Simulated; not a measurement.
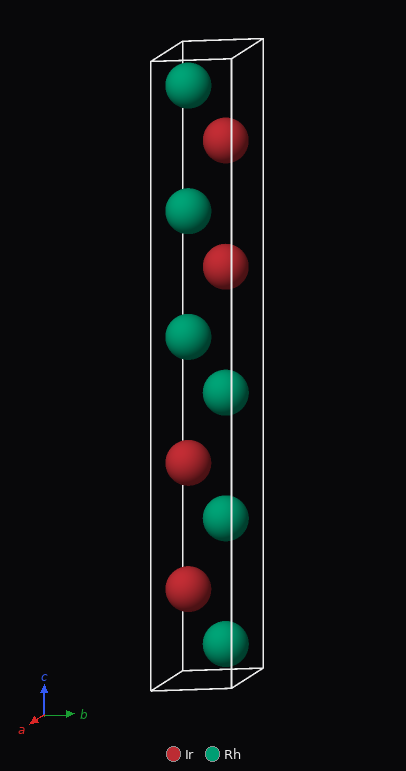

The image is a spheres-only drawing of a crystal, viewed slightly off an axis. The box is the conventional unit cell; atoms on or close to its faces, edges and corners are drawn wherever they repeat.

Ir2Rh3, space group P6_3/mmc (No. 194), a = 2.735 Å, b = 2.735 Å, c = 22.028 Å, α = 90.00°, β = 90.00°, γ = 120.00°. The initial geometry was a structure type filled with these elements by a generator (whether the compound takes this form wasn't checked). Earlier steps of the study, as a rule a relaxation of our own, may have changed the cell and positions, so they can lie some per cent off the listed ones. It was run through an electronic-structure code as a DFT input.

This one geometry was computed with an electronic-structure code (DFT, plane waves, PAW) at three levels of theory: PBE, PBEsol and r2SCAN.

Which level gives the highest pressure at this volume, and what does that say about its equilibrium volume?

Highest: PBE (0.0 GPa), which points to the largest equilibrium volume. Lowest, with the smallest volume: PBEsol (-10.7 GPa). Levels within 0.5 GPa of each other can't be told apart.

How does the band gap change with the level of theory?

All levels give a metal.

Collect the results in a table.

| level | cutoff (eV) | k-mesh of the run's cell | gap (eV) | pressure (GPa) |
| --- | --- | --- | --- | --- |
| PBE | 420 | 18×18×2 | metal | 0.0 |
| PBEsol | 420 | 18×18×2 | metal | -10.7 |
| r2SCAN | 500 | 18×18×2 | metal | -6.7 |

Gaps are taken on the k-mesh, the band path or extra points of each run.

Wall times with 10 atoms in the input: PBEsol single point, 82 s; PBE single point, 85 s; r2SCAN single point, 2.3 min. They ran on 4 threads of Arm Neoverse V1. Launch command: `dft run input.yaml --threads 4 --pin off --max-ram 8192MiB --backend cpu --events-out ev --progress --plain --runs-dir out`. Each time covers all that its run computed. The hosts were shared, and the program was a development build.
